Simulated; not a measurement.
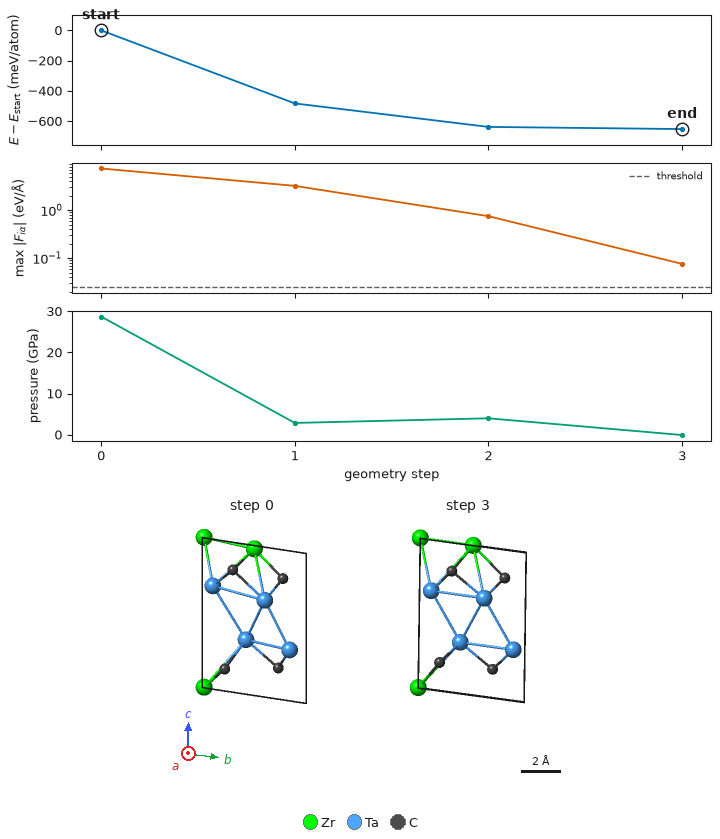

First and last geometry of a relaxation of solid ZrTa2C2 (a generated structure, set up in P1) (coarse preliminary run), with the history of the run. The picture is a ball-and-stick view of the cell of the calculation, seen along the a axis.

All numbers below come from DFT PBE, scalar-relativistic, plane waves, PAW. Set-up: plane-wave cutoff 420 eV; k-point mesh 8 × 4 × 8; occupations gaussian; smearing width 0.2 eV; no spin polarisation; cell and atoms relaxed; force threshold 0.025 eV/Å; at most 60 steps.

**Read the history and describe the run.**

The run was cut off at its time limit before the relaxation converged, so the last structure is only a point on the way. The largest move relative to the cell is that of a C atom, 0.36 Å along [2 −1 2]. By element the largest moves are C 0.36 Å, Ta 0.29 Å, Zr 0.22 Å. Cell: a 3.139 → 3.203 Å (+2.0 %), b 5.441 → 5.529 Å (+1.6 %), c 7.885 → 7.891 Å (+0.1 %), α 98.5° → 96.8°, β 100.3° → 101.6°. Volume +3.7 %. Among the contacts that change: C–Ta 2.715 → 2.179 Å, Ta–Ta 2.704 → 3.198 Å, Ta–Ta 2.590 → 3.058 Å, Ta–Ta 3.596 → 3.199 Å. Bond angles that change, for instance: Zr–C–Ta 152.9° → 174.0°, Zr–C–Ta 73.4° → 89.8°, Ta–C–Ta 109.7° → 94.4°. Within 0.06 Å the space group is P1 at the start and R-3m at the end; at a tighter tolerance it can be lower. The energy falls by 652 meV per atom in 3 geometry steps. The largest force component goes from 7.4 to 0.076 eV/Å. Pressure: 28.72 GPa at the start and −0.08 GPa at the end. Cost: 7.6 min on 1 thread of Arm Neoverse V2, on a shared host, peak memory 0.91 GiB.
